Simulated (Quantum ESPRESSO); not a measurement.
**Fields calculation, with input and output: MgH2S**

The run: fields calculation of MgH2S (4 atoms in the cell). Method and program: Kohn-Sham DFT of a periodic cell, PBE, PseudoDojo 0.4.1 SR PBE standard, no spin polarisation (Quantum ESPRESSO 7.5).

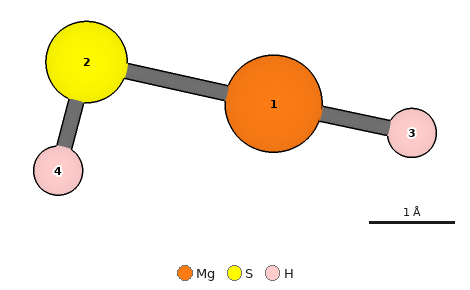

Figure 1. The structure (ball-and-stick view of the molecule without its box, seen on its broad side; atoms are numbered from 1 in the order of the input). Bond lengths as drawn: H–Mg 1.69 Å, H–S 1.35 Å and Mg–S 2.30 Å.

## Input
```
&CONTROL
  calculation = 'scf'
  prefix = 'pwscf'
  outdir = './tmp'
  pseudo_dir = './pseudo'
  tprnfor = .true.
  disk_io = 'low'
/
&SYSTEM
  ibrav = 0
  celldm(1) = 8
  nat = 4
  ntyp = 3
  ecutwfc = 84
  nbnd = 15
  occupations = 'smearing'
  smearing = 'fd'
  degauss = 0.00367493
/
&ELECTRONS
  conv_thr = 8d-10
  electron_maxstep = 120
  mixing_beta = 0.5
/
ATOMIC_SPECIES
Mg    24.3050 Mg.upf
S     32.0600 S.upf
H      1.0080 H.upf
CELL_PARAMETERS alat
  2.3621576557822   0.0000000000000   0.0000000000000
  0.0000000000000   3.0708049525169   0.0000000000000
  0.0000000000000   0.0000000000000   2.8345891869387
ATOMIC_POSITIONS crystal
Mg     0.5088700000    0.4527500000    0.5179625000
S      0.4558600000    0.5894653800    0.4052041700
H      0.5467400000    0.3511423100    0.6004625000
H      0.5439600000    0.6520884600    0.4559208300
K_POINTS gamma
```

## File pp_density.in
```
&INPUTPP
  prefix = 'pwscf'
  outdir = './tmp'
  filplot = 'density.dat'
  plot_num = 0
/
&PLOT
  nfile = 1
  filepp(1) = 'density.dat'
  iflag = 3
  output_format = 6
  fileout = 'density.cube'
/
```

## File pp_potential.in
```
&INPUTPP
  prefix = 'pwscf'
  outdir = './tmp'
  filplot = 'potential.dat'
  plot_num = 11
/
&PLOT
  nfile = 1
  filepp(1) = 'potential.dat'
  iflag = 3
  output_format = 6
  fileout = 'potential.cube'
/
```

## File pp_elf.in
```
&INPUTPP
  prefix = 'pwscf'
  outdir = './tmp'
  filplot = 'elf.dat'
  plot_num = 8
/
&PLOT
  nfile = 1
  filepp(1) = 'elf.dat'
  iflag = 3
  output_format = 6
  fileout = 'elf.cube'
/
```

## File pp_potential_ks.in
```
&INPUTPP
  prefix = 'pwscf'
  outdir = './tmp'
  filplot = 'potential_ks.dat'
  plot_num = 1
/
&PLOT
  nfile = 1
  filepp(1) = 'potential_ks.dat'
  iflag = 3
  output_format = 6
  fileout = 'potential_ks.cube'
/
```

Run as:
```bash
OMP_NUM_THREADS=1 pw.x -in pw.in > pw.out
OMP_NUM_THREADS=1 pp.x -in pp_density.in > pp_density.out
OMP_NUM_THREADS=1 pp.x -in pp_potential.in > pp_potential.out
OMP_NUM_THREADS=1 pp.x -in pp_elf.in > pp_elf.out
OMP_NUM_THREADS=1 pp.x -in pp_potential_ks.in > pp_potential_ks.out
```

## What the program printed
```
This program is part of the open-source Quantum ESPRESSO suite
     for quantum simulation of materials; please cite
         "P. Giannozzi et al., J. Phys.:Condens. Matter 21 395502 (2009);
         "P. Giannozzi et al., J. Phys.:Condens. Matter 29 465901 (2017);
         "P. Giannozzi et al., J. Chem. Phys. 152 154105 (2020);
          URL
     in publications or presentations arising from this work. More details at

     gamma-point specific algorithms are used

     G-vector sticks info
     --------------------
     sticks:   dense  smooth     PW     G-vecs:    dense   smooth      PW
     Sum       12413   12413   3101              1094849  1094849  136747

     Using Slab Decomposition

     bravais-lattice index     =            0
     lattice parameter (alat)  =       8.0000  a.u.
     unit-cell volume          =   10527.4018 (a.u.)^3
     number of atoms/cell      =            4
     number of atomic types    =            3
     number of electrons       =        18.00
     number of Kohn-Sham states=           15
     kinetic-energy cutoff     =      84.0000  Ry
     charge density cutoff     =     336.0000  Ry
     scf convergence threshold =      8.0E-10
     mixing beta               =       0.5000
     number of iterations used =            8  plain     mixing
     Exchange-correlation= PBE
                           (   1   4   3   4   0   0   0)

     celldm(1)=   8.000000  celldm(2)=   0.000000  celldm(3)=   0.000000
     celldm(4)=   0.000000  celldm(5)=   0.000000  celldm(6)=   0.000000

     crystal axes: (cart. coord. in units of alat)
               a(1) = (   2.362158   0.000000   0.000000 )
               a(2) = (   0.000000   3.070805   0.000000 )
               a(3) = (   0.000000   0.000000   2.834589 )

     reciprocal axes: (cart. coord. in units 2 pi/alat)
               b(1) = (  0.423342  0.000000  0.000000 )
               b(2) = (  0.000000  0.325648  0.000000 )
               b(3) = (  0.000000  0.000000  0.352785 )

     PseudoPot. # 1 for Mg read from file:
     Mg.upf
     Pseudo is Norm-conserving, Zval = 10.0
     Generated using ONCVPSP code by D. R. Hamann
     Using radial grid of 1510 points,  4 beta functions with:
                l(1) =   0
                l(2) =   0
                l(3) =   1
                l(4) =   1

     PseudoPot. # 2 for S  read from file:
     S.upf
     Pseudo is Norm-conserving + core correction, Zval =  6.0
     Generated using ONCVPSP code by D. R. Hamann
     Using radial grid of 1146 points,  6 beta functions with:
                l(1) =   0
                l(2) =   0
                l(3) =   1
                l(4) =   1
                l(5) =   2
                l(6) =   2

     PseudoPot. # 3 for H  read from file:
     H.upf
     Pseudo is Norm-conserving, Zval =  1.0
     Generated using ONCVPSP code by D. R. Hamann
     Using radial grid of 1166 points,  3 beta functions with:
                l(1) =   0
                l(2) =   0
                l(3) =   1

     atomic species   valence    mass     pseudopotential
     Mg               10.00    24.30500     Mg( 1.00)
     S                 6.00    32.06000     S ( 1.00)
     H                 1.00     1.00800     H ( 1.00)

     No symmetry found

   Cartesian axes

     site n.     atom                  positions (alat units)
         1        Mg     tau(   1) = (   1.2020312   1.3903069   1.4682109  )
         2        S      tau(   2) = (   1.0768132   1.8101332   1.1485874  )
         3        H      tau(   3) = (   1.2914861   1.0782895   1.7020645  )
         4        H      tau(   4) = (   1.2849193   2.0024365   1.2923483  )

     number of k points=     1  Fermi-Dirac smearing, width (Ry)=  0.0037
                       cart. coord. in units 2pi/alat
        k(    1) = (   0.0000000   0.0000000   0.0000000), wk =   2.0000000

     Dense  grid:   547425 G-vectors     FFT dimensions: ( 120, 144, 135)

     Initial potential from superposition of free atoms

     starting charge      17.9991, renormalised to      18.0000

     negative rho (up, down):  8.410E-05 0.000E+00
     Starting wfcs are   11 randomized atomic wfcs +    4 random wfcs

     Self-consistent Calculation

     iteration #  1     ecut=    84.00 Ry     beta= 0.50
     Davidson diagonalization with overlap
     ethr =  1.00E-02,  avg # of iterations =  7.0

     negative rho (up, down):  3.432E-05 0.000E+00

     total energy              =    -143.12121034 Ry
     estimated scf accuracy    <       0.38663668 Ry

     iteration #  2     ecut=    84.00 Ry     beta= 0.50
     Davidson diagonalization with overlap
     ethr =  2.15E-03,  avg # of iterations =  2.0

     negative rho (up, down):  1.068E-05 0.000E+00

     total energy              =    -143.17816619 Ry
     estimated scf accuracy    <       0.02545443 Ry

     iteration #  3     ecut=    84.00 Ry     beta= 0.50
     Davidson diagonalization with overlap
     ethr =  1.41E-04,  avg # of iterations =  5.0

     negative rho (up, down):  2.483E-06 0.000E+00

     total energy              =    -143.18090819 Ry
     estimated scf accuracy    <       0.00371429 Ry

     iteration #  4     ecut=    84.00 Ry     beta= 0.50
     Davidson diagonalization with overlap
     ethr =  2.06E-05,  avg # of iterations =  6.0

     negative rho (up, down):  7.637E-08 0.000E+00

     total energy              =    -143.18123719 Ry
     estimated scf accuracy    <       0.00043575 Ry

     iteration #  5     ecut=    84.00 Ry     beta= 0.50
     Davidson diagonalization with overlap
     ethr =  2.42E-06,  avg # of iterations =  7.0

     total energy              =    -143.18127139 Ry
     estimated scf accuracy    <       0.00001621 Ry

     iteration #  6     ecut=    84.00 Ry     beta= 0.50
     Davidson diagonalization with overlap
     ethr =  9.00E-08,  avg # of iterations =  2.0

     total energy              =    -143.18127508 Ry
     estimated scf accuracy    <       0.00000176 Ry

     iteration #  7     ecut=    84.00 Ry     beta= 0.50
     Davidson diagonalization with overlap
     ethr =  9.79E-09,  avg # of iterations =  2.0

     total energy              =    -143.18127537 Ry
     estimated scf accuracy    <       0.00000007 Ry

     iteration #  8     ecut=    84.00 Ry     beta= 0.50
     Davidson diagonalization with overlap
     ethr =  3.99E-10,  avg # of iterations =  2.0

     total energy              =    -143.18127539 Ry
     estimated scf accuracy    <          9.1E-09 Ry

     iteration #  9     ecut=    84.00 Ry     beta= 0.50
     Davidson diagonalization with overlap
     ethr =  5.05E-11,  avg # of iterations =  2.0

     End of self-consistent calculation

          k = 0.0000 0.0000 0.0000 ( 68374 PWs)   bands (ev):

   -80.2478 -47.1384 -47.1112 -46.8419 -16.9014  -9.2204  -7.1967  -6.1908
    -5.6234  -1.3475  -0.9882  -0.7219   0.0203   0.3194   0.7615

     the Fermi energy is    -3.8641 ev

!    total energy              =    -143.18127539 Ry
     estimated scf accuracy    <          4.2E-10 Ry
     smearing contrib. (-TS)   =      -0.00000000 Ry
     internal energy E=F+TS    =    -143.18127539 Ry

     The total energy is F=E-TS. E is the sum of the following terms:
     one-electron contribution =    -235.88892010 Ry
     hartree contribution      =     112.49762090 Ry
     xc contribution           =     -23.47317798 Ry
     ewald contribution        =       3.68320179 Ry

     convergence has been achieved in   9 iterations

     Forces acting on atoms (cartesian axes, Ry/au):

     atom    1 type  1   force =     0.00144779   -0.00170959    0.00240590
     atom    2 type  2   force =    -0.00739504    0.00002862   -0.00805955
     atom    3 type  3   force =     0.00051777   -0.00245875    0.00152607
     atom    4 type  3   force =     0.00542947    0.00413972    0.00412757

     Total force =     0.014239     Total SCF correction =     0.000053

=------------------------------------------------------------------------------=
   JOB DONE.
=------------------------------------------------------------------------------=
```

## File pp_density.out
```
This program is part of the open-source Quantum ESPRESSO suite
     for quantum simulation of materials; please cite
         "P. Giannozzi et al., J. Phys.:Condens. Matter 21 395502 (2009);
         "P. Giannozzi et al., J. Phys.:Condens. Matter 29 465901 (2017);
         "P. Giannozzi et al., J. Chem. Phys. 152 154105 (2020);
          URL
     in publications or presentations arising from this work. More details at

     ./tmp/pwscf.save/

     IMPORTANT: XC functional enforced from input :
     Exchange-correlation= PBE
                           (   1   4   3   4   0   0   0)
     Any further DFT definition will be discarded
     Please, verify this is what you really want

     G-vector sticks info
     --------------------
     sticks:   dense  smooth     PW     G-vecs:    dense   smooth      PW
     Sum       12413   12413   3101              1094849  1094849  136747

     Using Slab Decomposition

     Calling punch_plot, plot_num =   0
     Writing data to file  density.dat
     Reading data from file  density.dat

     Writing data to be plotted to file density.cube
     Plot Type: 3D                     Output format: Gaussian cube

=------------------------------------------------------------------------------=
   JOB DONE.
=------------------------------------------------------------------------------=
```

## File pp_potential.out
```
This program is part of the open-source Quantum ESPRESSO suite
     for quantum simulation of materials; please cite
         "P. Giannozzi et al., J. Phys.:Condens. Matter 21 395502 (2009);
         "P. Giannozzi et al., J. Phys.:Condens. Matter 29 465901 (2017);
         "P. Giannozzi et al., J. Chem. Phys. 152 154105 (2020);
          URL
     in publications or presentations arising from this work. More details at

     ./tmp/pwscf.save/

     IMPORTANT: XC functional enforced from input :
     Exchange-correlation= PBE
                           (   1   4   3   4   0   0   0)
     Any further DFT definition will be discarded
     Please, verify this is what you really want

     G-vector sticks info
     --------------------
     sticks:   dense  smooth     PW     G-vecs:    dense   smooth      PW
     Sum       12413   12413   3101              1094849  1094849  136747

     Using Slab Decomposition

     Calling punch_plot, plot_num =  11
     Writing data to file  potential.dat
     Reading data from file  potential.dat

     Writing data to be plotted to file potential.cube
     Plot Type: 3D                     Output format: Gaussian cube

=------------------------------------------------------------------------------=
   JOB DONE.
=------------------------------------------------------------------------------=
```

## File pp_elf.out
```
This program is part of the open-source Quantum ESPRESSO suite
     for quantum simulation of materials; please cite
         "P. Giannozzi et al., J. Phys.:Condens. Matter 21 395502 (2009);
         "P. Giannozzi et al., J. Phys.:Condens. Matter 29 465901 (2017);
         "P. Giannozzi et al., J. Chem. Phys. 152 154105 (2020);
          URL
     in publications or presentations arising from this work. More details at

     ./tmp/pwscf.save/

     IMPORTANT: XC functional enforced from input :
     Exchange-correlation= PBE
                           (   1   4   3   4   0   0   0)
     Any further DFT definition will be discarded
     Please, verify this is what you really want

     G-vector sticks info
     --------------------
     sticks:   dense  smooth     PW     G-vecs:    dense   smooth      PW
     Sum       12413   12413   3101              1094849  1094849  136747

     Using Slab Decomposition

     Calling punch_plot, plot_num =   8
     Message from routine do_elf_kin:
     elf/kin + US not fully implemented
     Writing data to file  elf.dat
     Reading data from file  elf.dat

     Writing data to be plotted to file elf.cube
     Plot Type: 3D                     Output format: Gaussian cube

=------------------------------------------------------------------------------=
   JOB DONE.
=------------------------------------------------------------------------------=
```

## File pp_potential_ks.out
```
This program is part of the open-source Quantum ESPRESSO suite
     for quantum simulation of materials; please cite
         "P. Giannozzi et al., J. Phys.:Condens. Matter 21 395502 (2009);
         "P. Giannozzi et al., J. Phys.:Condens. Matter 29 465901 (2017);
         "P. Giannozzi et al., J. Chem. Phys. 152 154105 (2020);
          URL
     in publications or presentations arising from this work. More details at

     ./tmp/pwscf.save/

     IMPORTANT: XC functional enforced from input :
     Exchange-correlation= PBE
                           (   1   4   3   4   0   0   0)
     Any further DFT definition will be discarded
     Please, verify this is what you really want

     G-vector sticks info
     --------------------
     sticks:   dense  smooth     PW     G-vecs:    dense   smooth      PW
     Sum       12413   12413   3101              1094849  1094849  136747

     Using Slab Decomposition

     Calling punch_plot, plot_num =   1
     Writing data to file  potential_ks.dat
     Reading data from file  potential_ks.dat

     Writing data to be plotted to file potential_ks.cube
     Plot Type: 3D                     Output format: Gaussian cube

=------------------------------------------------------------------------------=
   JOB DONE.
=------------------------------------------------------------------------------=
```

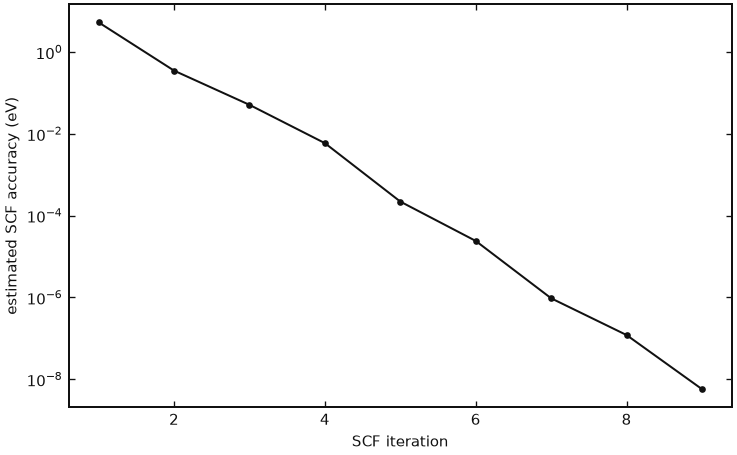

Figure 2. Convergence of the self-consistent field: estimated SCF accuracy against the iteration. The field takes 9 iterations in all.

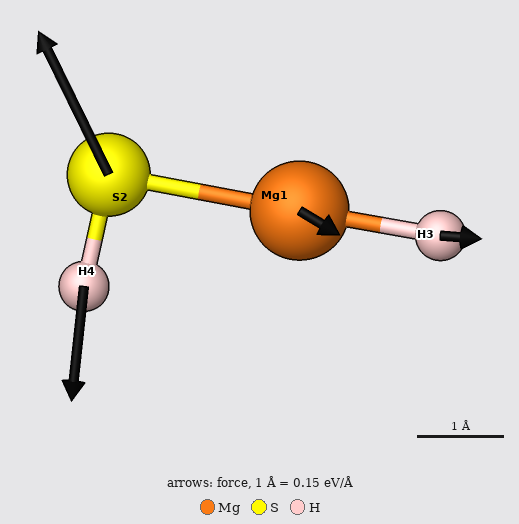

Figure 3. Forces on the atoms as black arrows (ball-and-stick view of the molecule without its box, seen at a tilt; atoms are numbered from 1 in the order of the input). The largest act on S2 (0.28 eV/Å); H4 (0.21 eV/Å); Mg1 (0.08 eV/Å). The geometry is not a stationary point of this energy.

## Key numbers

| quantity | value |
| --- | --- |
| outcome | converged |
| electrons treated | 18 |
| free energy | −1948.0805 eV |
| Fermi energy of the self-consistent step | −3.864 eV |
| gap on the k-point mesh | 4.28 eV |
| dipole moment | 1.13 Debye |
| largest force (length of the vector) | 0.281 eV/Å |
| hardware | 1 thread of Intel Xeon @ 2.50GHz (Skylake/Cascade Lake), 189 GiB of memory available, shared host |
| wall time | 2.9 min |
| peak memory | 0.75 GiB |

## Notes

Notes on the run: negative rho.
